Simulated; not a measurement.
# PbO (invented, zincblende type): band edges, effective masses and transport, part 2 of 3

Aim: where do the bands of PbO (invented, zincblende type) have their extrema, how heavy are electrons and holes, and what Seebeck coefficient follows?

DFT PBE, scalar-relativistic, plane waves, PAW; PAW set soft_1.

So far, gap on the ground-state mesh (eV): step 3 (rough relaxation) 0.526; step 4 (relaxing the structure) 0.526; step 5 (tight relaxation) 0.528. The relaxed cell has a = 5.664 Å (conventional setting).

## (6) Bands over the whole zone

Transport needs the bands over the whole zone. They are solved at fixed density on 16×16×16 points, with empty bands.

input.yaml reads:

```yaml
crystal:
  lattice:
    - [0.0, 2.8319886328, 2.8319886328]
    - [2.8319886328, 0.0, 2.8319886328]
    - [2.8319886328, 2.8319886328, 0.0]
  atoms:
    - { symbol: Pb, position: [0.0, 0.0, 0.0] }
    - { symbol: O, position: [0.75, 0.75, 0.75] }
kpoints:
  mp_grid: { grid: [12, 12, 12] }
  band_path:
    path:
      - [[0.0, 0.0, 0.0], [-0.5, -0.5, 0.0], [-0.375, -0.375, 0.25]]
      - [[-0.375, 0.0, 0.375], [0.0, 0.0, 0.0], [0.0, 0.0, 0.5], [-0.5, -0.25, 0.25], [-0.5, -0.5, 0.0]]
    npoints: 8
hamiltonian:
  xc: pbe
  pseudopotentials: { kind: paw, paw: { folder: soft_1 } }
scf:
  occupations: { method: gaussian, width: 0.01 }
  n_extra_bands: 8
output:
  eigenvalues: true
  boltztrap: { nscf_kmesh: [16, 16, 16] }
checkpoint:
  read: start.run
  write: ck
  compress: false
  write_wavefunctions: false
  write_every: 100000
```

Launch:

```
$ dft run input.yaml --threads 4 --pin off --max-ram 10240MiB --backend cpu --events-out ev --progress --plain --runs-dir out
```

Numbers of over 12 decimals in the logs are rounded to 6 here.

Output:

```text
Warning: checkpoint.read: basis.xc_grid differs: saved 2, current 1 (points along each axis for each point of the dense box; where the key is left out runs that use forces, runs that use the stress, dielectric runs by a finite field, finite-displacement phonons, runs of phonons.displacement_patterns under a GGA or a meta-GGA, phonons by method: dfpt, dielectric runs by the response, runs on support functions, runs on [...]
[...]
Crystal: 2 atoms, lattice volume = 45.426 Å³
Basis set: ecut = 420 eV, 893 PW (Γ)
Bands: 18, of which v1, the nominal top of the filled ones, is band 10 counted from 1 (9 counted from 0)
Symmetry: 24 space group operations
[...]
k-points: 72 of 1728 (time reversal used)
[...]
SCF iter   1: F=—  HF=-12475.585178 eV  |F-HF|=—  |Δ(HF+E_count)|=         —  Δρ=9.92e-7  dr2=2.96e-10  ethr=1.46e-7  ⟨swp⟩=3.7  Hψ=12096  notcnv=0
eigensolver tolerance schedule: the retry pair's looser diagonalisation over-reported the residual by 98548.30 of it (diagonalisation noise at an unbounded share of the residual, at the tolerance the schedule requests for it); recorded, not acted on — ethr = c·dr2/N_el stays at c = 1.0e-1
[...]
SCF iter   2: F=-12475.585178 eV  HF=-12475.585178 eV  |F-HF|=1.12e-9  |Δ(HF+E_count)|=   3.23e-8  Δρ=1.78e-6  dr2=1.34e-9  ethr=1.48e-12  ⟨swp⟩=5.7  Hψ=4995  notcnv=0
SCF 1 converged in 2 iterations: F = -12475.585178 eV  dr2 = 1.34e-9
[...]
NSCF: frozen V_eff on 50 k-points
[...]
SCF converged after 2 iterations
Free energy (F): -12475.585178 eV
[...]
Internal energy: -12475.585178 eV  (E = F + TS)
E sigma→0 (E₀):  -12475.585178 eV
Fermi energy:    7.676094 eV
[...]
--- Band table (eV; the first three rows and the last of 72) ---
  k-point 0: bands = [... 6 lower, 0.5901, 5.2938, 5.2938, 5.2938, 12.5998, 12.5998, 12.5998, 15.3905, ... 4 higher]
  k-point 1: bands = [... 6 lower, 0.5380, 5.2616, 5.2616, 5.3177, 12.0169, 12.6312, 12.6312, 16.0527, ... 4 higher]
  k-point 2: bands = [... 6 lower, 0.3908, 5.1754, 5.1754, 5.3664, 11.0949, 12.7039, 12.7039, 16.7887, ... 4 higher]
  k-point 71: bands = [... 6 lower, -0.2580, 3.7706, 3.8319, 7.4123, 9.8852, 10.6546, 12.5658, 16.0591, ... 4 higher]
```

The job ended after 2.9 s (4 threads of Arm Neoverse V2, shared host; peak memory 0.34 GiB; 11 s of CPU time).

Electronic bands along the path, in eV, zero at the Fermi level of the run; v1 is the highest filled band, c1 the lowest empty one:

```
    point     v3     v2     v1    c1    c2    c3
        Γ  -2.38  -2.38  -2.38  4.92  4.92  4.92
        X  -3.57  -3.57  -0.44  0.26  5.50  5.50
        U  -4.12  -3.33  -0.51  1.48  3.82  5.40
jump to K  -4.12  -3.33  -0.51  1.48  3.82  5.40
        Γ  -2.38  -2.38  -2.38  4.92  4.92  4.92
        L  -2.83  -2.83  -2.40  2.19  5.12  5.12
        W  -3.91  -3.84  -0.26  2.21  2.98  4.89
        X  -3.57  -3.57  -0.44  0.26  5.50  5.50
```

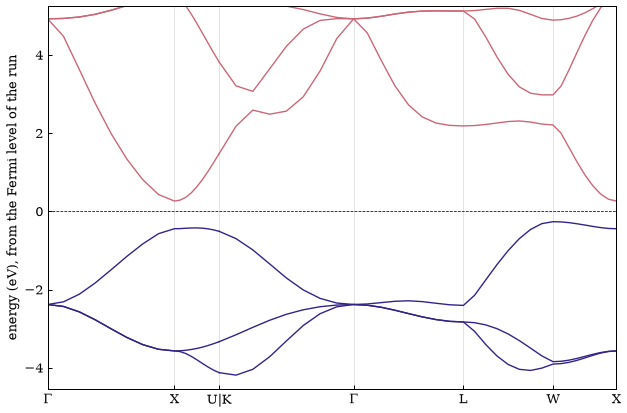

Electronic bands along the path; lines of filled and empty bands in two colours.

The path shows an indirect gap of 0.53 eV (valence top at W, conduction bottom at X). The least direct gap is 0.71 eV.

## (7) Effective masses

Central differences along 13 directions give the curvature at each extremum. Two step lengths are used, which the caption names.

input.yaml, the sections that differ from step 6:

```yaml
kpoints:
  mp_grid: { grid: [12, 12, 12] }
output:
  eigenvalues: true
  eigenstates:
    kpoints:
      - [0.0, -0.5, -0.5]
      - [0.0, -0.4963942, -0.4963942]
      - [0.0036058, -0.5, -0.4963942]
      - [0.0036058, -0.4963942, -0.5]
      - [0.002549686, -0.497450314, -0.494900629]
      - [-0.002549686, -0.497450314, -0.5]
      - [0.002549686, -0.494900629, -0.497450314]
      - [-0.002549686, -0.5, -0.497450314]
      [... 98 more points cut here ...]
# crystal, hamiltonian, scf, checkpoint: as in step 6
```

Output:

```text
[...]
Crystal: 2 atoms, lattice volume = 45.426 Å³
Basis set: ecut = 420 eV, 893 PW (Γ)
Bands: 18, of which v1, the nominal top of the filled ones, is band 10 counted from 1 (9 counted from 0)
Symmetry: 24 space group operations
[...]
k-points: 72 of 1728 (time reversal used)
[...]
SCF iter   2: F=-12475.585178 eV  HF=-12475.585178 eV  |F-HF|=1.12e-9  |Δ(HF+E_count)|=   3.23e-8  Δρ=1.78e-6  dr2=1.34e-9  ethr=1.48e-12  ⟨swp⟩=5.7  Hψ=4995  notcnv=0
SCF 1 converged in 2 iterations: F = -12475.585178 eV  dr2 = 1.34e-9
[...]
SCF converged after 2 iterations
Free energy (F): -12475.585178 eV
[...]
Internal energy: -12475.585178 eV  (E = F + TS)
E sigma→0 (E₀):  -12475.585178 eV
Fermi energy:    7.676094 eV
[...]
--- Band table (eV; the first three rows and the last of 72) ---
  k-point 0: bands = [... 6 lower, 0.5901, 5.2938, 5.2938, 5.2938, 12.5998, 12.5998, 12.5998, 15.3905, ... 4 higher]
  k-point 1: bands = [... 6 lower, 0.5380, 5.2616, 5.2616, 5.3177, 12.0169, 12.6312, 12.6312, 16.0527, ... 4 higher]
  k-point 2: bands = [... 6 lower, 0.3908, 5.1754, 5.1754, 5.3664, 11.0949, 12.7039, 12.7039, 16.7887, ... 4 higher]
  k-point 71: bands = [... 6 lower, -0.2580, 3.7706, 3.8319, 7.4123, 9.8852, 10.6546, 12.5658, 16.0591, ... 4 higher]
```

Wall time 2.5 s (4 threads); peak memory 0.34 GiB; 9.4 s of CPU time.

This step gave:

```yaml
gap: 0.5275 eV
least_direct_gap_at_the_extrema: 0.7079 eV
```

Principal masses from central differences at 0.008 and 0.03 1/Å; none where several bands meet, where no mass tensor could be fitted or where the gap at the point is too small for a parabola. Band extrema:

```
      band  point    k1    k2     k3  valleys in the zone  degeneracy  E - E_VBM (eV)  direct gap there (eV)  m1 (m_e)  m2 (m_e)  m3 (m_e)  DOS mass of one valley (m_e)  conductivity mass (m_e)  non-parabolicity (1/eV)
conduction      X     0  -0.5   -0.5                    3           1          0.5275                 0.7079      0.39     0.391     0.391                         0.391                    0.391                        -
   valence      W  0.25  -0.5  -0.25                    6           1               0                  2.473     0.728     0.728      2.94                          1.16                    0.971                        -
```

Cartesian directions of the cell. Directional masses, by row:

```
      band  point  branch from the edge  offset from the edge (eV)  m along 100 (m_e)  m along 010 (m_e)  m along 001 (m_e)  m along 110 (m_e)  m along 101 (m_e)  m along 011 (m_e)  m along 111 (m_e)
conduction      X                     1                          0               0.39              0.391              0.391              0.391              0.391              0.391              0.391
   valence      W                     1                          0              0.728               2.96              0.728               1.16              0.727               1.16              0.974
```

The band alignment (eV, zero at the valence-band maximum):

```
              energy (eV)
conduction X         0.53
   valence W         0.00
```

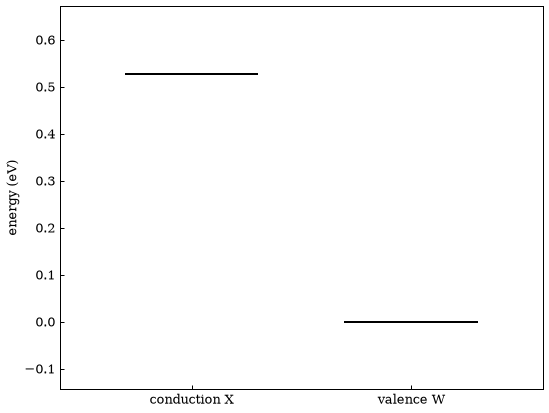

Band alignment.

The refined gap is 0.527 eV, within a few meV of the value on the ground-state mesh. Spin–orbit coupling is left out, and with these heavy atoms it can move the edges and change the masses.

(Part 2 of 3 ends here.)

[Launcher and loader lines and one remark on files are left out of these logs.]

[Logs are printed without paths, hosts, clocks, repeated set-up lines and the standing remarks that a program may print on its own settings, such as how far it seeks lower states.]

[Hosts, paths, dates, database ids (printed as entryN), source tags and the programs' standing remarks are cut or masked in the printed files.]
